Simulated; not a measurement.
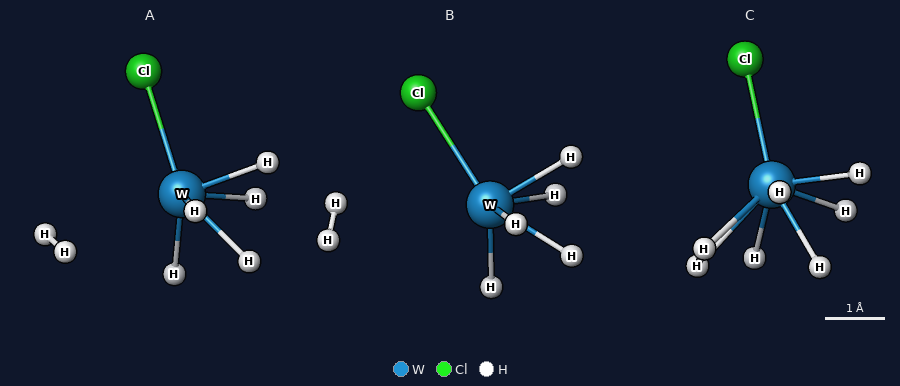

3 geometries from one relaxation of WH7Cl, in shuffled order. A ball-and-stick model, seen at a tilt.

The run was meant to prepare an end point of a later path (reaction) calculation, from a guessed geometry; whether the relaxed structure still is that end point isn't judged here.

All numbers below come from RHF/def2-SVP. (no spin polarisation; force threshold 0.03 eV/Å; at most 50 steps)

Q: Put them in the order of the run, from the start to the converged end.

A: B, A, C. They are steps 0, 18, 29, at +0.499 eV, +0.319 eV relative to the last. The atom that moves furthest after the best rigid fit is an H atom (1.51 Å). Largest moves by element: H 1.51 Å, Cl 0.77 Å, W 0.48 Å. Some distances before and after: H–W 2.914 → 1.918 Å, H–W 2.664 → 1.917 Å, H–H 0.715 → 0.805 Å, H–W 1.658 → 1.696 Å. New bonds form, among them: H–W (2.66 → 1.92 Å), H–W (2.91 → 1.92 Å). Among the angles between lasting bonds that change: H–W–H 110.6° → 126.7°, Cl–W–H 152.2° → 162.0°, Cl–W–H 124.4° → 115.3°. The energy falls by 0.499 eV in 25 accepted moves (29 points after the start). The largest force component goes from 1 to 0.0082 eV/Å. The line search rejected the trial steps at points 7, 15, 17, 26 of the run, counted from 0. The forces were under the threshold at step 9 (counted from 0), but the run went on from there.

Limits of the set-up: the start holds two separate molecules, 2.6 Å apart at their closest, whose relative position is a soft coordinate and is computed without a dispersion correction; Hartree-Fock leaves out electron correlation.

The run behind this (9 atoms in its input) needed 50 s (wall time) on one thread of Arm Neoverse V1, with a peak memory of 0.15 GiB. The command was `dft run input.yaml --threads 1 --pin off --max-ram 2048MiB --backend cpu --events-out ev --progress --plain --runs-dir out`. The host was shared with other jobs. The program was a development build.
